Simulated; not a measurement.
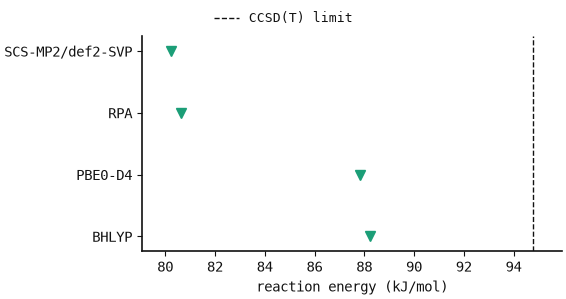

Electronic reaction energy of SiIClF₂ (F[Si](F)(Cl)I) + BH₃O (BO) → BSiH₂OClF₂ (OB[Si](F)(F)Cl) + HI (I) (SMILES in brackets) at several levels (functionals in def2-TZVPP unless a basis is named), isolated molecules at PBE0-D4 triple-zeta geometries, minima by their frequencies, no zero-point or thermal terms. The line is frozen-core CCSD(T) at the basis limit (MP2 extrapolated from triple and quadruple zeta, plus CCSD(T) less MP2 in a smaller set). RPA holds a correlation term that converges slowly with the basis, so part of the distance to the limit is basis error. No dispersion term is added to BHLYP. The distance of SCS-MP2/def2-SVP to the limit includes basis error. Core potentials past Kr. The limit lies 9.2 kJ/mol from CCSD(T)/def2-TZVPP, so the line itself is uncertain by a part of that.

Q: What range do the values span, the line included?

A: From 80.2 kJ/mol (SCS-MP2/def2-SVP) to 94.8 kJ/mol (CCSD(T) limit).

Q: What do zero-point energy and temperature add?

A: Zero-point change −7.3 kJ/mol; at 298.15 K and 1 bar the CCSD(T) limit plus thermal terms gives an enthalpy of reaction of 89.5 and a free energy of 91.1 kJ/mol (harmonic PBE0-D4 modes, ideal gas).

Note: outer-core shells are correlated without core-valence functions, which makes the correlated values less sure; spin-orbit coupling is left out, and with I it can shift these values; one conformer of each flexible molecule.
